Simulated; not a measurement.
**Ligand exchange: C3H9FSi + SiH3(GeH3) → C2H9FSi2 + GeH3(CH3)**

Species: C3H9FSi `CC[SiH](C)F`, singlet; SiH3(GeH3), singlet; C2H9FSi2 `CC[SiH](F)[SiH3]`, singlet; GeH3(CH3), singlet. The partners trade CH3 for SiH3: Si–CH3 and Ge–SiH3 bonds give way to Si–SiH3 and Ge–CH3.

Shapes, held fixed at every level: PBE0-D4/def2-TZVP. Flexible molecules stand in one conformer, not always the lowest. Programs: an electronic-structure code. The zero-point and thermal change to 298 K, harmonic and unscaled (PBE0-D4/def2-TZVP), is +0.4 kJ/mol.

```
                level                   kind  ΔH(298 K) (kJ/mol)  less CCSD(T)/def2-TZVPP
        HF/def2-TZVPP           Hartree–Fock               +45.9                     +1.7
  B3LYP-D4/def2-TZVPP          global hybrid               +45.9                     +1.7
  BHLYP-D4/def2-TZVPP          global hybrid               +47.9                     +3.7
   PBE0-D4/def2-TZVPP          global hybrid               +44.9                     +0.7
r2SCAN0-D4/def2-TZVPP          global hybrid               +49.2                     +5.0
       MP2/def2-TZVPP    perturbation theory               +46.0                     +1.8
     CCSD(T)/def2-SVP  coupled cluster or CI               +44.8                     +0.6
   CCSD(T)/def2-TZVPP  coupled cluster or CI               +44.2                      0.0
```

The highest level, CCSD(T)/def2-TZVPP, gives ΔH(298 K) = +44.2 kJ/mol; the levels span +44.2 to +49.2. The column of differences is taken from that level and isn't an error. No measured value is set beside it here. Relativity is left out for Ge. Outer-core shells of Ge are correlated, in sets that cover them unevenly.

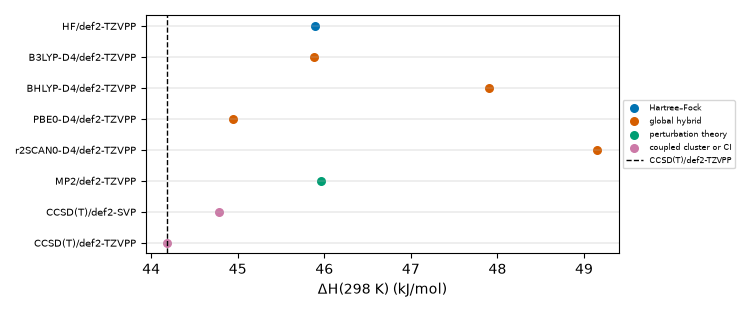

The values of the table, level by level.

Time and hardware: 28 timed runs behind this (inputs of 8 to 14 atoms) took 0.8 s to 8 min of wall time each (median 4.2 s), on 2 to 4 threads of AMD EPYC 9R45 or Intel Xeon Platinum 8175M (where recorded). Of these: BHLYP-D4/def2-TZVPP single point (4 runs), 0.95 to 4.4 s each; PBE0-D4/def2-TZVP vibrational analysis (4 runs), 26 s to 4.4 min each. Each time covers all that its run computed. Some hosts were shared, so the times are rough. The program was a development build.
